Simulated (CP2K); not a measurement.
**C4H8Se (SMILES C=C(C)C[SeH]), run twice**

Wanted: a single-point energy of C4H8Se, GFN2-xTB.

The calculation is run with CP2K 2026.2.

2 further runs of the same task are left out: 2 set aside as unsound or not needed.

### 1 The structure to begin with

The species is C4H8Se (13 atoms), meant as a singlet with charge 0. SMILES: `C=C(C)C[SeH]`. All atoms were displaced at random from a relaxed shape.

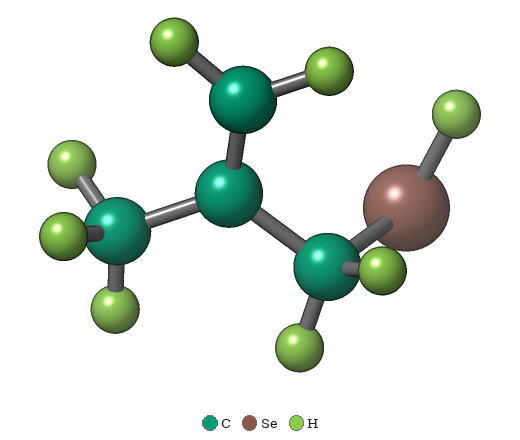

Viewed from a chosen angle; carbon teal, selenium brown, hydrogen green.

### 2 The input as first written

run.inp reads:

```
&GLOBAL
    PROJECT run
    RUN_TYPE ENERGY
    PRINT_LEVEL MEDIUM
&END GLOBAL

&FORCE_EVAL
    METHOD QS
    &DFT
        CHARGE 0
        MULTIPLICITY 1
        &QS
            METHOD XTB
            EPS_DEFAULT 1.0E-10
            &XTB
                GFN_TYPE TBLITE
                &TBLITE
                    METHOD GFN2
                &END TBLITE
                CHECK_ATOMIC_CHARGES F
            &END XTB
        &END QS
        &POISSON
            PERIODIC NONE
            POISSON_SOLVER ANALYTIC
        &END POISSON
        &SCF
            SCF_GUESS ATOMIC
            EPS_SCF 1.0E-07
            MAX_SCF 89
            ADDED_MOS 2
            &DIAGONALIZATION
                ALGORITHM STANDARD
            &END DIAGONALIZATION
            &MIXING
                METHOD DIRECT_P_MIXING
                ALPHA 0.4
            &END MIXING
            &SMEAR ON
                METHOD FERMI_DIRAC
                ELECTRONIC_TEMPERATURE [K] 300
            &END SMEAR
        &END SCF
        &PRINT
            &MOMENTS
                PERIODIC F
                REFERENCE COM
                MAX_MOMENT 1
            &END MOMENTS
            &MO ON
                ENERGIES T
                OCCUPATION_NUMBERS T
                NDIGITS 6
                &EACH
                    QS_SCF 0
                &END EACH
                ADD_LAST NUMERIC
            &END MO
            &HIRSHFELD OFF
            &END HIRSHFELD
        &END PRINT
    &END DFT
    &SUBSYS
        &CELL
            ABC [angstrom] 14.7 15.6 16.2
            PERIODIC NONE
        &END CELL
        &COORD
            C      1.025100     1.012700     0.192500
            C      0.223900    -0.057300     0.163500
            C      0.053000    -0.867300     1.408300
            C     -0.376100    -0.481400    -1.113200
            Se    -0.977400     1.844900    -1.870500
            H      1.106600     1.672300    -0.716900
            H      1.500400     1.381900     1.095000
            H     -0.536300    -1.729600     1.257600
            H     -0.351000    -0.225900     2.269000
            H      1.085200    -1.231300     1.772400
            H     -0.801500    -1.545100    -1.010100
            H      0.276400    -0.422800    -1.947400
            H     -1.177400     1.844900    -1.870500
        &END COORD
        &TOPOLOGY
            &CENTER_COORDINATES
            &END CENTER_COORDINATES
        &END TOPOLOGY
    &END SUBSYS
&END FORCE_EVAL
```

On the command line:

```
$ OMP_NUM_THREADS=1 cp2k.psmp -i run.inp -o run.out
```

Standard output:

```text
CP2K| version string:                                       CP2K version 2026.2
[...]
 GLOBAL| Method name                                                        CP2K
[...]
 GLOBAL| Run type                                                         ENERGY
[...]
                             - Atoms:                                         13
[...]
                             - Spherical basis functions:                     33
[...]
 *** WARNING in particle_methods.F:720 :: The distance between the atoms 5 ***
 *** and 13 is only 0.200 angstrom and thus smaller than the threshold of  ***
 *** 0.500 angstrom                                                        ***
[...]
 Number of electrons:                                                         30
[...]
  *** SCF run converged in    18 steps ***
[...]
  Fermi energy:                                                -0.41257306199927
[...]
 TB_DIPOLE| Moment [Debye]          3.14565897      -5.39442685       4.21999807
 TB_DIPOLE| Derivative [a.u.]       0.00000000       0.00000000       0.00000000
[...]
 ENERGY| Total FORCE_EVAL ( QS ) energy [hartree]             38.978973882762112
[...]
```

Wall time 0.93 s (1 thread of Intel Xeon Platinum 8375C at 2.90GHz (Ice Lake), shared host); peak memory 0.19 GiB.

### 3 What went wrong

The run finished; that doesn't make the result usable.

What is wrong: two atoms lie on top of or far too near each other. As the program read them, the closest atoms are 0.20 Å apart, against 1.06 Å in the sound input.

### 4 Second attempt

run.inp reads:

```
&GLOBAL
 PROJECT_NAME run
 RUN_TYPE ENERGY
 PRINT_LEVEL MEDIUM
&END GLOBAL

&FORCE_EVAL
 METHOD Quickstep
 &DFT
  CHARGE 0
  MULTIPLICITY 1
  &QS
   METHOD XTB
   EPS_DEFAULT 1.0E-10
   &XTB
    GFN_TYPE TBLITE
    &TBLITE
     METHOD GFN2
    &END TBLITE
    CHECK_ATOMIC_CHARGES F
   &END XTB
  &END QS
  &POISSON
   PERIODIC NONE
   POISSON_SOLVER ANALYTIC
  &END POISSON
  &SCF
   SCF_GUESS ATOMIC
   EPS_SCF 1.0E-07
   MAX_SCF 150
   ADDED_MOS 2
   &DIAGONALIZATION
    ALGORITHM STANDARD
   &END DIAGONALIZATION
   &MIXING
    METHOD DIRECT_P_MIXING
    ALPHA 0.4
   &END MIXING
   &SMEAR ON
    METHOD FERMI_DIRAC
    ELECTRONIC_TEMPERATURE [K] 300
   &END SMEAR
  &END SCF
  &PRINT
   &MOMENTS
    PERIODIC F
    REFERENCE COM
    MAX_MOMENT 1
   &END MOMENTS
   &MO ON
    ENERGIES T
    OCCUPATION_NUMBERS T
    NDIGITS 6
    &EACH
     QS_SCF 0
    &END EACH
    ADD_LAST NUMERIC
   &END MO
   &HIRSHFELD OFF
   &END HIRSHFELD
  &END PRINT
 &END DFT
 &SUBSYS
  &CELL
   ABC [angstrom] 15.5 15.6 16.3
   PERIODIC NONE
  &END CELL
  &COORD
   C      1.036925     1.019601     0.182453
   C      0.205800    -0.050021     0.177138
   C      0.062532    -0.872773     1.396803
   C     -0.371026    -0.506796    -1.150841
   Se    -2.016919     0.631265    -1.491114
   H      1.102072     1.653752    -0.748660
   H      1.501010     1.408831     1.120247
   H     -0.560609    -1.735219     1.258656
   H     -0.341329    -0.205961     2.284449
   H      1.068649    -1.225424     1.785164
   H     -0.815544    -1.511690    -1.031060
   H      0.300174    -0.425855    -1.971752
   H     -1.220085     1.829495    -1.904425
  &END COORD
  &TOPOLOGY
   &CENTER_COORDINATES
   &END CENTER_COORDINATES
  &END TOPOLOGY
 &END SUBSYS
&END FORCE_EVAL
```

On the command line:

```
$ OMP_NUM_THREADS=1 cp2k.psmp run.inp > run.out
```

Standard output:

```text
CP2K| version string:                                       CP2K version 2026.2
[...]
 GLOBAL| Method name                                                        CP2K
[...]
 GLOBAL| Run type                                                         ENERGY
[...]
                             - Atoms:                                         13
[...]
                             - Spherical basis functions:                     33
[...]
 Number of electrons:                                                         30
[...]
  *** SCF run converged in    15 steps ***
[...]
  Fermi energy:                                                -0.28221531382196
[...]
 TB_DIPOLE| Moment [Debye]          1.63377286      -0.46124731       0.38843957
 TB_DIPOLE| Derivative [a.u.]       0.00000000       0.00000000       0.00000000
[...]
 ENERGY| Total FORCE_EVAL ( QS ) energy [hartree]            -15.762582216547020
[...]
```

Run time: 0.95 s. Hardware: 1 thread of Intel Xeon Platinum 8375C at 2.90GHz (Ice Lake), shared host; peak memory 0.19 GiB.

### 5 Results

At GFN2-xTB:

```
                                 quantity         value
                             total energy  -15.76258 Eh
dipole moment (from atomic charges alone)        1.74 D
                              HOMO energy     -10.02 eV
                              LUMO energy      -6.78 eV
                            HOMO–LUMO gap       3.24 eV
```

In words: The first attempt's energy was +1489.594 eV off this one. The dipole comes from point charges on the atoms alone, without atomic dipoles, so it is partial.
